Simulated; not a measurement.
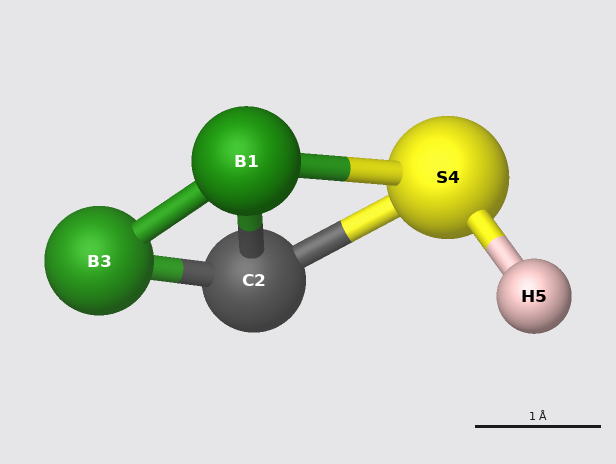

Orthographic view with a scale bar. State: charge +1, singlet. The computed structure is the end point of a PBE-D4/def2-SVP optimisation. No frequency run is at hand to confirm it as a minimum.

Reconstruct the coordinates (Å) as seen: x to the right, y up, z towards the viewer, origin at the mean of the atomic positions.

```xyz
5
CHB2S
B   -0.56   0.59   0.60
C   -0.50  -0.36  -0.60
B   -1.74  -0.20   0.02
S    1.05   0.46  -0.38
H    1.74  -0.49   0.36
```

Cost: the calculation behind this (5 atoms in its input) needed 5.5 s of wall time on 2 threads of Arm Neoverse V2. The host was shared, so the time is rough. The program was a development build.
